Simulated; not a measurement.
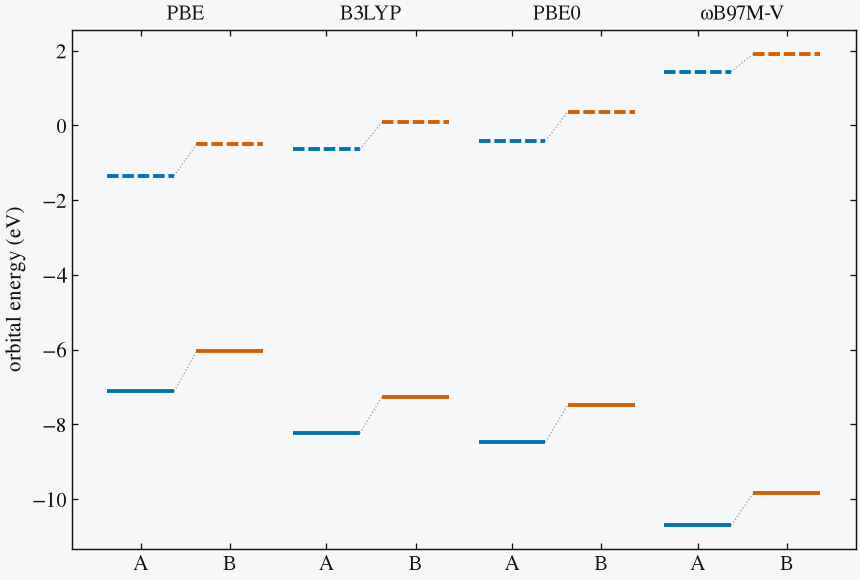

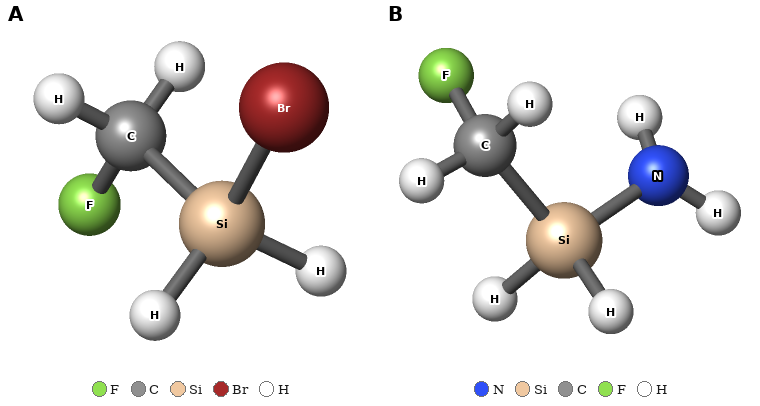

One change: A, CH₄BrFSi (SMILES FC[SiH2]Br), becomes B, CH₆FNSi (SMILES N[SiH2]CF). Br on Si is replaced by NH₂. HOMO (solid) and LUMO (dashed) computed in def2-TZVPP at PBE0-D4/def2-TZVP geometries, both minima by their frequencies, gas phase. Empty levels above zero depend strongly on the basis.

What does the change do to HOMO and LUMO?

Answer. PBE: the HOMO rises by 1.07 eV, the LUMO rises by 0.84 eV, and the separation goes from 5.77 to 5.53 eV. B3LYP: the HOMO rises by 0.98 eV, the LUMO rises by 0.72 eV, and the separation goes from 7.59 to 7.34 eV. PBE0: the HOMO rises by 0.99 eV, the LUMO rises by 0.79 eV, and the separation goes from 8.05 to 7.84 eV. ωB97M-V: the HOMO rises by 0.86 eV, the LUMO rises by 0.49 eV, and the separation goes from 12.12 to 11.76 eV.

Do the functionals agree on the effect?

Answer. They agree on the direction for both levels; the HOMO shift lies between 0.86 and 1.07 eV and the LUMO shift between 0.49 and 0.84 eV, while the separations themselves differ by up to 6.4 eV between functionals.

Known limits of this run: one conformer of each flexible molecule.
